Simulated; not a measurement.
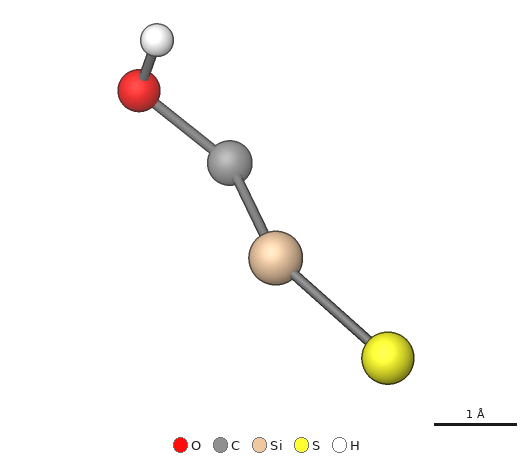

The structure as it stands in the input.

Input:

```yaml
crystal:
  periodic: [false, false, false]
  atoms:
    - {symbol: O, position_ang: [0.931400, 1.514480, 0.104120]}
    - {symbol: C, position_ang: [0.769120, 0.120420, 0.411400]}
    - {symbol: Si, position_ang: [-0.324090, -0.969620, -0.360490]}
    - {symbol: S, position_ang: [-1.496850, -2.636340, -0.501480]}
    - {symbol: H, position_ang: [0.120430, 1.971060, 0.346450]}
basis:
  gaussian: {orbitals: def2-TZVPD}
total_charge: -1
hamiltonian: {xc: pbe0, dispersion: d4}
relax: {f_tol: 0.005, max_steps: 200}
```

It was started with:

```sh
dft run in.yaml --threads 2 --pin off --events-out ev --progress --plain --max-ram 4352MiB
```

Output (its end):

```
mean field -21803.52694916 eV, -801.2648364201 hartree, gradient 2.5e-5 eV, S^2 0.000000; 1 other end points of the search recorded, 0 dependent functions left out
the calculation of the forces begins
reference -21803.52698836 eV, -801.2648378607 hartree; 23, 23 occupied and 152, 152 virtual orbitals, 1020 factors
Total energy: -21803.64261526 eV, -801.2690870709 hartree
Atom 0 at     1.006494     1.382572     0.296267 Å, force    -0.002512    -0.000451     0.000679 eV/Å
Atom 1 at     0.329743     0.232779     0.233543 Å, force     0.000449     0.001751    -0.001172 eV/Å
Atom 2 at    -0.423044    -0.969293    -0.690575 Å, force     0.000278     0.000461     0.000774 eV/Å
Atom 3 at    -1.296568    -2.753210    -0.273051 Å, force     0.000362     0.000529     0.000104 eV/Å
Atom 4 at     0.383385     2.107152     0.433816 Å, force     0.001423    -0.002289    -0.000384 eV/Å
Dipole moment:     0.175751     0.904089     0.097683 e Å
```

Timing: the PBE0-D4/def2-TZVPD relaxation behind this (5 atoms in its input) took 52 s of wall time on 2 threads of Arm Neoverse V2. The host was shared, and the program was a development build.
